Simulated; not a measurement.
# Run report: GaNH4Cl, molecular dynamics (part 1 of 3)

The run: molecular dynamics of GaNH4Cl, multiplicity 2. Method and program: UKS B3LYP-D4/def2-mTZVP.

It belongs to a series of runs on one base structure; here: dynamics from the highest image of the converged band. Figures and captions count atoms from 1; the log counts them from 0 in places.

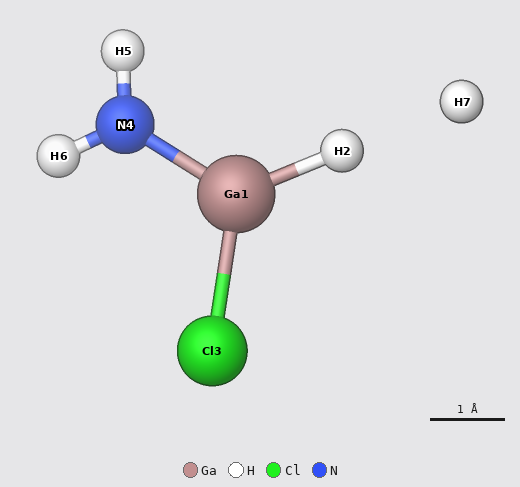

**Figure 1.** The starting structure (ball-and-stick view, seen on its broad side; atoms are numbered from 1 in the order of the input). Sticks mark near contacts.

Summary:

- outcome: finished
- mean temperature over the second half: 782 K
- trajectory: 200 steps, 100 fs
- ensemble: nve
- temperature in the input: 100.0 K
- time step: 0.5 fs
- potential energy (last step): −66458.8167 eV
- mean-field energy (last step): −66458.6409 eV
- ⟨S²⟩ (last step): 0.752
- largest force (length of the vector) (last step): 5.037 eV/Å
- hardware: 4 threads of Intel Xeon (Granite Rapids), 32 GiB of memory available, shared host
- wall time: 3.8 min (CPU time 13 min)
- peak memory: 0.27 GiB

Notes:

So short a trajectory is not equilibrated.

Input:
```yaml
crystal:
  periodic: [false, false, false]
  atoms:
    - { symbol: Ga, position_ang: [-0.083614, 0.051068, -0.006435] }
    - { symbol: H, position_ang: [-0.000865, -0.082153, 1.551762] }
    - { symbol: Cl, position_ang: [1.726179, 0.333794, -1.179695] }
    - { symbol: "N", position_ang: [-1.598489, -0.013722, -0.999924] }
    - { symbol: H, position_ang: [-2.524788, -0.140927, -0.619716] }
    - { symbol: H, position_ang: [-1.600675, 0.080538, -2.005261] }
    - { symbol: H, position_ang: [0.089948, -0.228599, 3.31427] }
magnetization:
  spin_polarized: true
  initial_magnetization: 1
basis:
  gaussian: { orbitals: def2-mTZVP }
hamiltonian:
  xc: b3lyp
  dispersion: d4
md:
  timestep: 0.5
  n_steps: 200
  ensemble: nve
  temperature: 100.0
  initial_velocities: maxwell_boltzmann
  seed: 11335
```

Command:
```bash
dft run input.yaml --threads 4 --pin off --max-ram 5120MiB --backend cpu --events-out ev --progress --plain --runs-dir out
```

Log:
```
Engine: dft, x86_64-unknown-linux-gnu
Functional definition: B3LYP
  parameter a0 = 0.2
  parameter ax = 0.72
  parameter ac = 0.81
  exchange = (1 - a0 - ax)*slater_x + ax*b88_x + a0*exact_x
  correlation = (1 - ac)*vwn_rpa_c + ac*lyp_c
873 factors; integrals over basis functions are off by at most 6.2e-4 eV
mean field evaluation 1: about -66448.3824 eV, gradient 5.1e1 eV
mean field evaluation 2: about -66403.1654 eV, gradient 9.1e1 eV
mean field evaluation 4: about -66457.4796 eV, gradient 9.8e0 eV
mean field evaluation 8: about -66457.7514 eV, gradient 1.8e-1 eV
mean field evaluation 16: about -66457.7516 eV, gradient 7.2e-5 eV
mean field -66457.75164453 eV, -2442.2773262545 hartree, gradient 7.3e-5 eV, S^2 0.751977; 0 other end points of the search recorded, 0 dependent functions left out
the calculation of the forces begins
reference -66457.75189896 eV, -2442.2773356047 hartree; 30, 29 occupied and 59, 60 virtual orbitals, 873 factors
md step     0: t =     0.00 fs  T =   100.0 K  F+E_penalty+E_count = -66457.95920802 eV  E_kin = 0.064630 eV  conserved = -66457.89457802 eV  (29 SCF iters)
these checks for a lower state are left out or cut short: starts, cluster_reference, orbital_swaps, neighbouring_geometries, increment
873 factors; integrals over basis functions are off by at most 6.2e-4 eV
mean field -66457.75063143 eV, -2442.2772890239 hartree, gradient 1.4e-5 eV, S^2 0.752004; 0 other end points of the search recorded, 0 dependent functions left out
the calculation of the forces begins
reference -66457.75088577 eV, -2442.2772983705 hartree; 30, 29 occupied and 59, 60 virtual orbitals, 873 factors
md step     1: t =     0.50 fs  T =    98.6 K  F+E_penalty+E_count = -66457.95825293 eV  E_kin = 0.063699 eV  conserved = -66457.89455394 eV  (27 SCF iters)
[... from here on the SCF iterations and repeated set-up lines of each step are left out, up to the last step ...]
md step     2: t =     1.00 fs  T =    94.6 K  F+E_penalty+E_count = -66457.95564606 eV  E_kin = 0.061149 eV  conserved = -66457.89449658 eV  (27 SCF iters)
md step     3: t =     1.50 fs  T =    89.5 K  F+E_penalty+E_count = -66457.95227790 eV  E_kin = 0.057847 eV  conserved = -66457.89443052 eV  (27 SCF iters)
md step     4: t =     2.00 fs  T =    84.8 K  F+E_penalty+E_count = -66457.94918344 eV  E_kin = 0.054803 eV  conserved = -66457.89438026 eV  (27 SCF iters)
md step     5: t =     2.50 fs  T =    81.7 K  F+E_penalty+E_count = -66457.94715333 eV  E_kin = 0.052791 eV  conserved = -66457.89436260 eV  (26 SCF iters)
md step     6: t =     3.00 fs  T =    80.6 K  F+E_penalty+E_count = -66457.94646648 eV  E_kin = 0.052084 eV  conserved = -66457.89438215 eV  (27 SCF iters)
md step     7: t =     3.50 fs  T =    81.1 K  F+E_penalty+E_count = -66457.94681705 eV  E_kin = 0.052387 eV  conserved = -66457.89443018 eV  (27 SCF iters)
md step     8: t =     4.00 fs  T =    82.0 K  F+E_penalty+E_count = -66457.94745385 eV  E_kin = 0.052967 eV  conserved = -66457.89448689 eV  (27 SCF iters)
md step     9: t =     4.50 fs  T =    82.0 K  F+E_penalty+E_count = -66457.94749645 eV  E_kin = 0.052970 eV  conserved = -66457.89452689 eV  (26 SCF iters)
md step    10: t =     5.00 fs  T =    80.2 K  F+E_penalty+E_count = -66457.94633334 eV  E_kin = 0.051804 eV  conserved = -66457.89452891 eV  (26 SCF iters)
md step    11: t =     5.50 fs  T =    76.5 K  F+E_penalty+E_count = -66457.94394783 eV  E_kin = 0.049461 eV  conserved = -66457.89448703 eV  (27 SCF iters)
md step    12: t =     6.00 fs  T =    72.1 K  F+E_penalty+E_count = -66457.94099907 eV  E_kin = 0.046581 eV  conserved = -66457.89441765 eV  (25 SCF iters)
md step    13: t =     6.50 fs  T =    68.4 K  F+E_penalty+E_count = -66457.93856027 eV  E_kin = 0.044205 eV  conserved = -66457.89435498 eV  (26 SCF iters)
md step    14: t =     7.00 fs  T =    66.9 K  F+E_penalty+E_count = -66457.93759375 eV  E_kin = 0.043261 eV  conserved = -66457.89433314 eV  (26 SCF iters)
md step    15: t =     7.50 fs  T =    68.2 K  F+E_penalty+E_count = -66457.93843238 eV  E_kin = 0.044067 eV  conserved = -66457.89436570 eV  (25 SCF iters)
md step    16: t =     8.00 fs  T =    71.4 K  F+E_penalty+E_count = -66457.94057581 eV  E_kin = 0.046139 eV  conserved = -66457.89443648 eV  (26 SCF iters)
md step    17: t =     8.50 fs  T =    74.9 K  F+E_penalty+E_count = -66457.94293236 eV  E_kin = 0.048422 eV  conserved = -66457.89451039 eV  (26 SCF iters)
md step    18: t =     9.00 fs  T =    77.1 K  F+E_penalty+E_count = -66457.94435346 eV  E_kin = 0.049799 eV  conserved = -66457.89455398 eV  (26 SCF iters)
md step    19: t =     9.50 fs  T =    76.7 K  F+E_penalty+E_count = -66457.94414978 eV  E_kin = 0.049598 eV  conserved = -66457.89455206 eV  (26 SCF iters)
md step    20: t =    10.00 fs  T =    74.0 K  F+E_penalty+E_count = -66457.94233554 eV  E_kin = 0.047825 eV  conserved = -66457.89451103 eV  (26 SCF iters)
md step    21: t =    10.50 fs  T =    69.8 K  F+E_penalty+E_count = -66457.93953884 eV  E_kin = 0.045087 eV  conserved = -66457.89445175 eV  (31 SCF iters)
md step    22: t =    11.00 fs  T =    65.4 K  F+E_penalty+E_count = -66457.93668171 eV  E_kin = 0.042283 eV  conserved = -66457.89439878 eV  (26 SCF iters)
md step    23: t =    11.50 fs  T =    62.2 K  F+E_penalty+E_count = -66457.93459500 eV  E_kin = 0.040224 eV  conserved = -66457.89437133 eV  (26 SCF iters)
md step    24: t =    12.00 fs  T =    60.9 K  F+E_penalty+E_count = -66457.93371175 eV  E_kin = 0.039334 eV  conserved = -66457.89437823 eV  (26 SCF iters)
md step    25: t =    12.50 fs  T =    61.1 K  F+E_penalty+E_count = -66457.93392529 eV  E_kin = 0.039509 eV  conserved = -66457.89441597 eV  (25 SCF iters)
md step    26: t =    13.00 fs  T =    62.2 K  F+E_penalty+E_count = -66457.93464622 eV  E_kin = 0.040177 eV  conserved = -66457.89446944 eV  (26 SCF iters)
md step    27: t =    13.50 fs  T =    62.7 K  F+E_penalty+E_count = -66457.93504395 eV  E_kin = 0.040528 eV  conserved = -66457.89451586 eV  (26 SCF iters)
md step    28: t =    14.00 fs  T =    61.7 K  F+E_penalty+E_count = -66457.93440665 eV  E_kin = 0.039874 eV  conserved = -66457.89453237 eV  (26 SCF iters)
md step    29: t =    14.50 fs  T =    58.8 K  F+E_penalty+E_count = -66457.93249497 eV  E_kin = 0.037988 eV  conserved = -66457.89450653 eV  (26 SCF iters)
md step    30: t =    15.00 fs  T =    54.6 K  F+E_penalty+E_count = -66457.92972660 eV  E_kin = 0.035281 eV  conserved = -66457.89444528 eV  (26 SCF iters)
md step    31: t =    15.50 fs  T =    50.6 K  F+E_penalty+E_count = -66457.92705892 eV  E_kin = 0.032683 eV  conserved = -66457.89437560 eV  (27 SCF iters)
md step    32: t =    16.00 fs  T =    48.3 K  F+E_penalty+E_count = -66457.92556882 eV  E_kin = 0.031236 eV  conserved = -66457.89433253 eV  (26 SCF iters)
md step    33: t =    16.50 fs  T =    48.9 K  F+E_penalty+E_count = -66457.92591692 eV  E_kin = 0.031577 eV  conserved = -66457.89433957 eV  (25 SCF iters)
md step    34: t =    17.00 fs  T =    52.0 K  F+E_penalty+E_count = -66457.92799374 eV  E_kin = 0.033600 eV  conserved = -66457.89439374 eV  (26 SCF iters)
md step    35: t =    17.50 fs  T =    56.5 K  F+E_penalty+E_count = -66457.93096376 eV  E_kin = 0.036496 eV  conserved = -66457.89446801 eV  (27 SCF iters)
md step    36: t =    18.00 fs  T =    60.6 K  F+E_penalty+E_count = -66457.93367650 eV  E_kin = 0.039149 eV  conserved = -66457.89452779 eV  (27 SCF iters)
md step    37: t =    18.50 fs  T =    62.9 K  F+E_penalty+E_count = -66457.93519760 eV  E_kin = 0.040648 eV  conserved = -66457.89454939 eV  (27 SCF iters)
md step    38: t =    19.00 fs  T =    62.9 K  F+E_penalty+E_count = -66457.93517810 eV  E_kin = 0.040649 eV  conserved = -66457.89452942 eV  (26 SCF iters)
md step    39: t =    19.50 fs  T =    61.0 K  F+E_penalty+E_count = -66457.93391750 eV  E_kin = 0.039436 eV  conserved = -66457.89448177 eV  (27 SCF iters)
md step    40: t =    20.00 fs  T =    58.4 K  F+E_penalty+E_count = -66457.93215424 eV  E_kin = 0.037726 eV  conserved = -66457.89442864 eV  (27 SCF iters)
md step    41: t =    20.50 fs  T =    56.2 K  F+E_penalty+E_count = -66457.93071967 eV  E_kin = 0.036328 eV  conserved = -66457.89439122 eV  (27 SCF iters)
md step    42: t =    21.00 fs  T =    55.4 K  F+E_penalty+E_count = -66457.93020178 eV  E_kin = 0.035819 eV  conserved = -66457.89438322 eV  (25 SCF iters)
md step    43: t =    21.50 fs  T =    56.2 K  F+E_penalty+E_count = -66457.93072531 eV  E_kin = 0.036318 eV  conserved = -66457.89440756 eV  (27 SCF iters)
md step    44: t =    22.00 fs  T =    57.9 K  F+E_penalty+E_count = -66457.93190539 eV  E_kin = 0.037450 eV  conserved = -66457.89445549 eV  (27 SCF iters)
md step    45: t =    22.50 fs  T =    59.5 K  F+E_penalty+E_count = -66457.93298845 eV  E_kin = 0.038480 eV  conserved = -66457.89450857 eV  (32 SCF iters)
md step    46: t =    23.00 fs  T =    59.7 K  F+E_penalty+E_count = -66457.93314767 eV  E_kin = 0.038604 eV  conserved = -66457.89454357 eV  (27 SCF iters)
md step    47: t =    23.50 fs  T =    57.7 K  F+E_penalty+E_count = -66457.93184655 eV  E_kin = 0.037305 eV  conserved = -66457.89454164 eV  (28 SCF iters)
md step    48: t =    24.00 fs  T =    53.6 K  F+E_penalty+E_count = -66457.92912808 eV  E_kin = 0.034630 eV  conserved = -66457.89449820 eV  (26 SCF iters)
md step    49: t =    24.50 fs  T =    48.3 K  F+E_penalty+E_count = -66457.92567520 eV  E_kin = 0.031246 eV  conserved = -66457.89442917 eV  (27 SCF iters)
md step    50: t =    25.00 fs  T =    43.6 K  F+E_penalty+E_count = -66457.92256031 eV  E_kin = 0.028195 eV  conserved = -66457.89436554 eV  (27 SCF iters)
md step    51: t =    25.50 fs  T =    40.9 K  F+E_penalty+E_count = -66457.92076719 eV  E_kin = 0.026429 eV  conserved = -66457.89433770 eV  (26 SCF iters)
md step    52: t =    26.00 fs  T =    40.8 K  F+E_penalty+E_count = -66457.92072749 eV  E_kin = 0.026370 eV  conserved = -66457.89435752 eV  (26 SCF iters)
md step    53: t =    26.50 fs  T =    42.9 K  F+E_penalty+E_count = -66457.92213858 eV  E_kin = 0.027727 eV  conserved = -66457.89441166 eV  (26 SCF iters)
md step    54: t =    27.00 fs  T =    45.9 K  F+E_penalty+E_count = -66457.92416283 eV  E_kin = 0.029692 eV  conserved = -66457.89447100 eV  (27 SCF iters)
md step    55: t =    27.50 fs  T =    48.5 K  F+E_penalty+E_count = -66457.92587060 eV  E_kin = 0.031362 eV  conserved = -66457.89450815 eV  (26 SCF iters)
md step    56: t =    28.00 fs  T =    49.8 K  F+E_penalty+E_count = -66457.92666469 eV  E_kin = 0.032154 eV  conserved = -66457.89451056 eV  (26 SCF iters)
md step    57: t =    28.50 fs  T =    49.5 K  F+E_penalty+E_count = -66457.92648439 eV  E_kin = 0.032002 eV  conserved = -66457.89448275 eV  (26 SCF iters)
md step    58: t =    29.00 fs  T =    48.4 K  F+E_penalty+E_count = -66457.92574560 eV  E_kin = 0.031305 eV  conserved = -66457.89444042 eV  (27 SCF iters)
md step    59: t =    29.50 fs  T =    47.5 K  F+E_penalty+E_count = -66457.92510120 eV  E_kin = 0.030699 eV  conserved = -66457.89440220 eV  (27 SCF iters)
md step    60: t =    30.00 fs  T =    47.6 K  F+E_penalty+E_count = -66457.92514785 eV  E_kin = 0.030765 eV  conserved = -66457.89438316 eV  (26 SCF iters)
md step    61: t =    30.50 fs  T =    49.2 K  F+E_penalty+E_count = -66457.92618466 eV  E_kin = 0.031794 eV  conserved = -66457.89439097 eV  (27 SCF iters)
md step    62: t =    31.00 fs  T =    52.1 K  F+E_penalty+E_count = -66457.92809036 eV  E_kin = 0.033666 eV  conserved = -66457.89442388 eV  (27 SCF iters)
md step    63: t =    31.50 fs  T =    55.5 K  F+E_penalty+E_count = -66457.93035139 eV  E_kin = 0.035881 eV  conserved = -66457.89447079 eV  (27 SCF iters)
md step    64: t =    32.00 fs  T =    58.4 K  F+E_penalty+E_count = -66457.93223986 eV  E_kin = 0.037726 eV  conserved = -66457.89451365 eV  (27 SCF iters)
md step    65: t =    32.50 fs  T =    59.7 K  F+E_penalty+E_count = -66457.93309776 eV  E_kin = 0.038564 eV  conserved = -66457.89453342 eV  (28 SCF iters)
md step    66: t =    33.00 fs  T =    59.0 K  F+E_penalty+E_count = -66457.93263225 eV  E_kin = 0.038114 eV  conserved = -66457.89451839 eV  (28 SCF iters)
md step    67: t =    33.50 fs  T =    56.7 K  F+E_penalty+E_count = -66457.93109052 eV  E_kin = 0.036619 eV  conserved = -66457.89447181 eV  (27 SCF iters)
md step    68: t =    34.00 fs  T =    53.8 K  F+E_penalty+E_count = -66457.92920266 eV  E_kin = 0.034790 eV  conserved = -66457.89441299 eV  (28 SCF iters)
md step    69: t =    34.50 fs  T =    51.9 K  F+E_penalty+E_count = -66457.92788104 eV  E_kin = 0.033512 eV  conserved = -66457.89436878 eV  (32 SCF iters)
md step    70: t =    35.00 fs  T =    51.8 K  F+E_penalty+E_count = -66457.92780950 eV  E_kin = 0.033451 eV  conserved = -66457.89435883 eV  (28 SCF iters)
md step    71: t =    35.50 fs  T =    53.8 K  F+E_penalty+E_count = -66457.92914395 eV  E_kin = 0.034760 eV  conserved = -66457.89438439 eV  (27 SCF iters)
md step    72: t =    36.00 fs  T =    57.3 K  F+E_penalty+E_count = -66457.93149132 eV  E_kin = 0.037063 eV  conserved = -66457.89442880 eV  (27 SCF iters)
md step    73: t =    36.50 fs  T =    61.4 K  F+E_penalty+E_count = -66457.93416164 eV  E_kin = 0.039693 eV  conserved = -66457.89446845 eV  (27 SCF iters)
md step    74: t =    37.00 fs  T =    65.1 K  F+E_penalty+E_count = -66457.93653013 eV  E_kin = 0.042044 eV  conserved = -66457.89448571 eV  (28 SCF iters)
md step    75: t =    37.50 fs  T =    67.8 K  F+E_penalty+E_count = -66457.93831425 eV  E_kin = 0.043839 eV  conserved = -66457.89447562 eV  (27 SCF iters)
md step    76: t =    38.00 fs  T =    70.0 K  F+E_penalty+E_count = -66457.93965803 eV  E_kin = 0.045213 eV  conserved = -66457.89444509 eV  (28 SCF iters)
md step    77: t =    38.50 fs  T =    72.1 K  F+E_penalty+E_count = -66457.94103062 eV  E_kin = 0.046623 eV  conserved = -66457.89440752 eV  (28 SCF iters)
md step    78: t =    39.00 fs  T =    75.3 K  F+E_penalty+E_count = -66457.94301606 eV  E_kin = 0.048639 eV  conserved = -66457.89437746 eV  (28 SCF iters)
md step    79: t =    39.50 fs  T =    80.0 K  F+E_penalty+E_count = -66457.94608257 eV  E_kin = 0.051717 eV  conserved = -66457.89436589 eV  (27 SCF iters)
md step    80: t =    40.00 fs  T =    86.7 K  F+E_penalty+E_count = -66457.95040691 eV  E_kin = 0.056030 eV  conserved = -66457.89437719 eV  (28 SCF iters)
md step    81: t =    40.50 fs  T =    95.0 K  F+E_penalty+E_count = -66457.95580673 eV  E_kin = 0.061400 eV  conserved = -66457.89440686 eV  (28 SCF iters)
md step    82: t =    41.00 fs  T =   104.2 K  F+E_penalty+E_count = -66457.96181258 eV  E_kin = 0.067371 eV  conserved = -66457.89444195 eV  (28 SCF iters)
md step    83: t =    41.50 fs  T =   113.6 K  F+E_penalty+E_count = -66457.96787374 eV  E_kin = 0.073410 eV  conserved = -66457.89446407 eV  (28 SCF iters)
md step    84: t =    42.00 fs  T =   122.5 K  F+E_penalty+E_count = -66457.97364517 eV  E_kin = 0.079189 eV  conserved = -66457.89445604 eV  (28 SCF iters)
md step    85: t =    42.50 fs  T =   131.3 K  F+E_penalty+E_count = -66457.97925044 eV  E_kin = 0.084841 eV  conserved = -66457.89440986 eV  (28 SCF iters)
md step    86: t =    43.00 fs  T =   140.9 K  F+E_penalty+E_count = -66457.98539906 eV  E_kin = 0.091067 eV  conserved = -66457.89433165 eV  (28 SCF iters)
md step    87: t =    43.50 fs  T =   153.3 K  F+E_penalty+E_count = -66457.99328808 eV  E_kin = 0.099049 eV  conserved = -66457.89423865 eV  (27 SCF iters)
md step    88: t =    44.00 fs  T =   170.5 K  F+E_penalty+E_count = -66458.00433931 eV  E_kin = 0.110192 eV  conserved = -66457.89414754 eV  (27 SCF iters)
md step    89: t =    44.50 fs  T =   194.8 K  F+E_penalty+E_count = -66458.01994779 eV  E_kin = 0.125887 eV  conserved = -66457.89406121 eV  (28 SCF iters)
md step    90: t =    45.00 fs  T =   228.2 K  F+E_penalty+E_count = -66458.04144113 eV  E_kin = 0.147478 eV  conserved = -66457.89396310 eV  (32 SCF iters)
```
